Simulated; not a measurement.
## Simulated STM of Ni(100)-(2x1)-Cl, hollow site

What would an STM show on Ni(100)-(2x1)-Cl, hollow site at several biases?

Program: an electronic-structure code. Level of theory: plane-wave DFT, LDA, built-in PAW, in the first sound run; inputs show where later runs differ. Results are calculated unless marked as measured.

## 1. Starting point

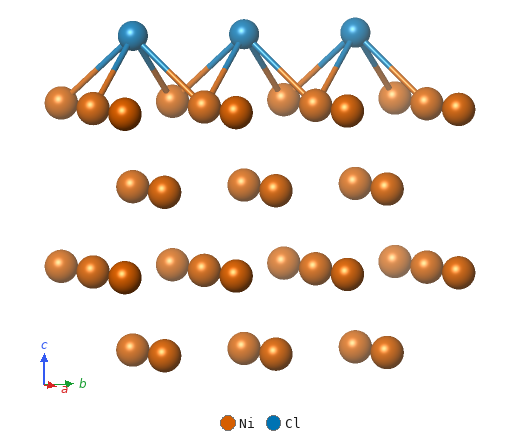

The starting structure, seen from the side, with the c axis up (nickel orange, chlorine blue). 1×3×1 cells are drawn. Bonds to atoms that aren't drawn are left out. Some periodic images of atoms are drawn too.

The cell holds 9 atoms: 8 Ni and 1 Cl. Cell: a = 4.978 Å, b = 2.489 Å, c = 23.768 Å, α = 90.0°, β = 90.0°, γ = 90.0°. Vacuum lies along c.

## 2. Relaxation

The structure is relaxed first, because levels and dipoles at a surface follow the positions of the outer atoms.

input.yaml

```yaml
crystal:
  lattice:
    - [4.9780317396, 0.0, 0.0]
    - [0.0, 2.4890158698, 0.0]
    - [0.0, 0.0, 23.7680537625]
  atoms:
    - { symbol: Ni, position: [0.25, 0.5, 0.3576228868], spin: 0.7 }
    - { symbol: Ni, position: [0.75, 0.5, 0.3576228868], spin: 0.7 }
    - { symbol: Ni, position: [0.0, 0.0, 0.431671861], spin: 0.7 }
    - { symbol: Ni, position: [0.5, 0.0, 0.431671861], spin: 0.7 }
    - { symbol: Ni, position: [0.25, 0.5, 0.5057208352], spin: 0.7 }
    - { symbol: Ni, position: [0.75, 0.5, 0.5057208352], spin: 0.7 }
    - { symbol: Ni, position: [0.0, 0.0, 0.5797698094], spin: 0.7 }
    - { symbol: Ni, position: [0.5, 0.0, 0.5797698094], spin: 0.7 }
    - { symbol: Cl, position: [0.25, 0.5, 0.6423771132] }
magnetization:
  spin_polarized: true
kpoints:
  mp_grid: { grid: [6, 11, 1] }
hamiltonian:
  xc: lda
scf:
  occupations: { method: fermi_dirac, width: 0.1 }
  convergence: { dr2_threshold: 1.0e-08 }
efield:
  axis: 3
  dipole_correction: true
  ramp_position: 0.97
  ramp_width: 0.06
relax:
  f_tol: 0.015
  max_steps: 90
  constraints: [{ sites: [0, 1, 2, 3] }]
output:
  write_potential: true
  write_density: true
  volumetric_format: npy
```

The run is started by

```
$ dft run input.yaml --threads 4 --pin off --max-ram 6144MiB --backend cpu --events-out ev --progress --plain --runs-dir out
```

The runs that follow: images and spectra; A changed input; the same run with other settings. Settings of the main run: cutoff 420 eV, 12×24×1 k-mesh, Fermi-Dirac occupations, smearing width 0.05 eV, collinear spin, surface Ni(100)-(2x1)-Cl, hollow site, biases (-0.3, -1, -2, 0.3, 1, 2) V, heights (3, 4.5) Å, starting moments 0.7 0.7 0.7 0.7 0.7 0.7 0.7 0.7 0 μB.

Q: Predict the filled states, sample bias -0.3 V, setpoint the mean density at 3 Å; empty states, sample bias +0.3 V, setpoint the mean density at 3 Å; and empty states, sample bias +1 V, setpoint the mean density at 4.5 Å.

The bright spots lie over Cl in the filled states and over Cl in the empty states, with corrugations from 0.42 to 0.92 Å. Between 3 and 5 Å the density falls as exp(−2κz) with κ from 1.10 to 1.36 Å⁻¹, so the current drops by a factor of 9.1 to 15 per ångström. A spin-polarised tip changes the corrugation; over all biases run the largest change is from 0.89 to 0.95 Å.

```
work function                                                         : 4.69 eV
filled states, sample bias -0.3 V, setpoint the mean density at 3 Å   : corrugation 0.89 Å, highest over Cl
filled states, sample bias -0.3 V, setpoint the mean density at 4.5 Å : corrugation 0.46 Å, highest over Cl
filled states, sample bias -1 V, setpoint the mean density at 3 Å     : corrugation 0.84 Å, highest over Cl
filled states, sample bias -1 V, setpoint the mean density at 4.5 Å   : corrugation 0.47 Å, highest over Cl
filled states, sample bias -2 V, setpoint the mean density at 3 Å     : corrugation 0.74 Å, highest over Cl
filled states, sample bias -2 V, setpoint the mean density at 4.5 Å   : corrugation 0.47 Å, highest over Cl
empty states, sample bias +0.3 V, setpoint the mean density at 3 Å    : corrugation 0.92 Å, highest over Cl
empty states, sample bias +0.3 V, setpoint the mean density at 4.5 Å  : corrugation 0.46 Å, highest over Cl
empty states, sample bias +1 V, setpoint the mean density at 3 Å      : corrugation 0.79 Å, highest over Cl
empty states, sample bias +1 V, setpoint the mean density at 4.5 Å    : corrugation 0.42 Å, highest over Cl
empty states, sample bias +2 V, setpoint the mean density at 3 Å      : corrugation 0.78 Å, highest over Cl
empty states, sample bias +2 V, setpoint the mean density at 4.5 Å    : corrugation 0.46 Å, highest over Cl
```

The Tersoff-Hamann model takes an s-wave tip and leaves out forces between tip and sample. The in-plane cell was held at the value typed in, not relaxed. The magnetic order is the one reached from the typed start; other orders were not compared.

Measured cost of this study's runs, whether or not they are used above (LDA, spin-polarised, Ni8Cl, 9 atoms, cutoff 420 eV), all on 4 threads of Arm Neoverse V2, shared host:

| run | k-mesh | wall time |
| --- | --- | --- |
| relaxation of atoms | 6×11×1 | 4.3 min |
| SCF and DOS | 12×24×1 | 5.6 min |
| SCF (altered settings) | 3×6×1 | 30 s |
| SCF (altered settings) | 1×1×1 | 4 s |

[Logs are printed without paths, hosts, clocks, repeated set-up lines and the standing remarks that a program may print on its own settings, such as how far it seeks lower states.]

[Hosts, paths, dates, database ids (printed as entryN), source tags and the programs' standing remarks are cut or masked in the printed files.]
